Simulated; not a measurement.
**C₂H₃FSi₂: density, localisation and related maps**

Input file:

```
crystal:
  periodic: [false, false, false]
  atoms:
    - symbol: C
      position_ang: [-0.021105, -1.065410, -0.420291]
    - symbol: C
      position_ang: [0.630895, -1.984308, -1.168444]
    - symbol: F
      position_ang: [-1.303145, 0.681069, 1.411291]
    - symbol: Si
      position_ang: [-0.428215, -0.691198, 1.341362]
    - symbol: Si
      position_ang: [-0.082026, -0.687480, -2.243639]
    - symbol: H
      position_ang: [0.816377, -0.472363, 2.125770]
    - symbol: H
      position_ang: [-1.253453, -1.781772, 1.926028]
    - symbol: H
      position_ang: [1.185970, -2.900517, -0.938727]
basis:
  gaussian:
    orbitals: def2-TZVPD
hamiltonian:
  xc: {name: PBE0}
output: {forces: true, orbitals: {seedname: orbitals}}
```

Run with:

```sh
dft run input.yaml --threads 1 --pin off --max-ram 2610MiB --events-out events.jsonl --progress --plain --runs-dir runs
```

Geometry: B3LYP-D3(BJ)/def2-SVP.

The calculation used an electronic-structure code, isolated molecule in a Gaussian basis; Kohn-Sham density functional theory, functional PBE0.

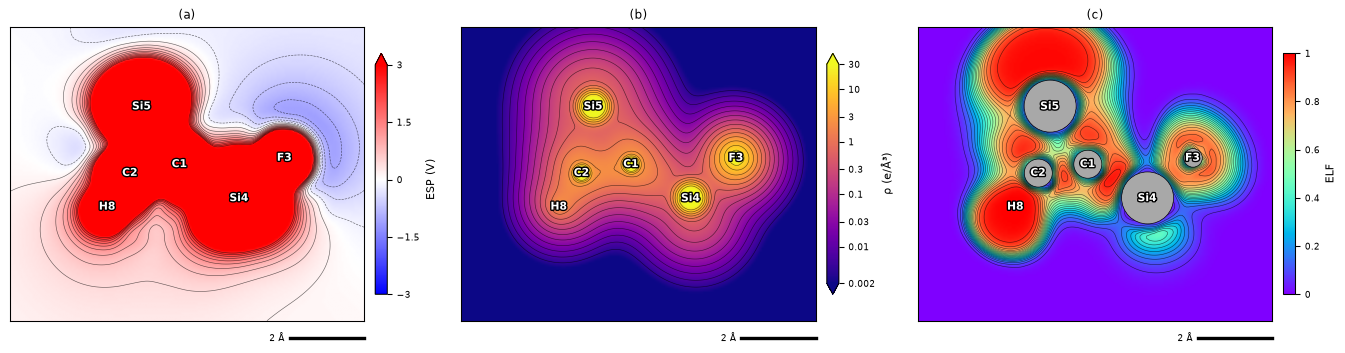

Figure 1. (a) electrostatic potential; (b) total electron density; (c) electron localisation function on the plane of atoms Si5, C2 and H8. Grey discs cover the atomic cores in the ELF map.

**Interpret the plot.**

- The section cuts through C, F, Si and H sites.
- C–C (1.35 Å): ρ at the midpoint is about 2.2 e/Å³; the ELF peaks at about 0.90 between the atoms; localised, covalent bonding.
- Si–F (1.63 Å): ρ is about 1.1 e/Å³ halfway; the ELF peaks at about 0.85 in the valence shell of F, 0.6 Å from its nucleus, and is about 0.60 at the midpoint.
- C–Si (1.83 Å): ρ at the midpoint is about 0.88 e/Å³; the ELF peaks at about 0.80 between the atoms (a covalent bond).
- C–H (1.10 Å): ρ at the midpoint is about 2 e/Å³; the ELF climbs to about 1 towards the hydrogen, as it does in any bond to H; an ordinary covalent bond to hydrogen.
- The ELF also peaks beside F3 and Si5, away from the bonds: lone-pair regions.
- In this plane, outside the dense part of the molecule, the potential is most negative (−1.1 V) near F3.

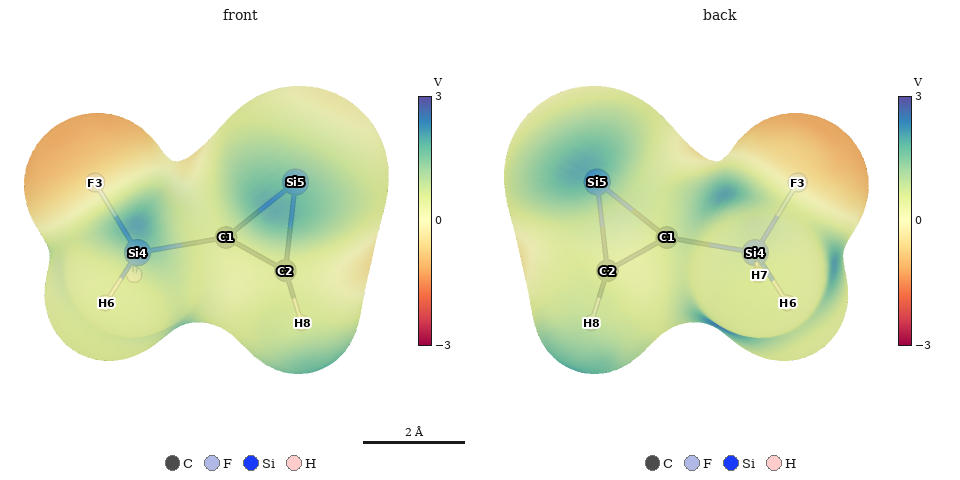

Figure 2. The molecular electrostatic potential painted on the density surface at 0.004 e/bohr³, seen from the front and from behind; red is negative and blue positive.

**Which sites attract a positive test charge, and which a negative one?**

A positive charge is drawn to the negative regions and a negative charge to the positive ones. The most negative region (about −1.1 V, or −25 kcal/mol for a unit charge) lies over F3, the most positive (about +2.2 V, or +51 kcal/mol for a unit charge) over Si4.

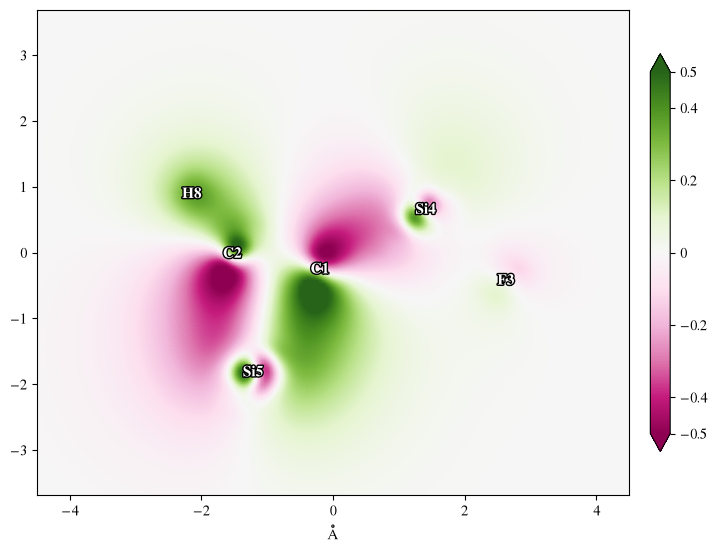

Figure 3. One frontier orbital on the plane of atoms C1, C2 and H8 (values in Å⁻³ᐟ²; the overall sign is arbitrary).

**Which orbital is it: HOMO or LUMO?**

The HOMO, at −7.28 eV. By Hirshfeld shares it lies mainly on Si5 (about 35 %), C1 (about 25 %), C2 (about 20 %) and Si4 (about 10 %).

The run behind this (8 atoms in its input) took 15 s on one thread of Arm Neoverse V2. The host was shared, so the time is rough. The program was a development build.
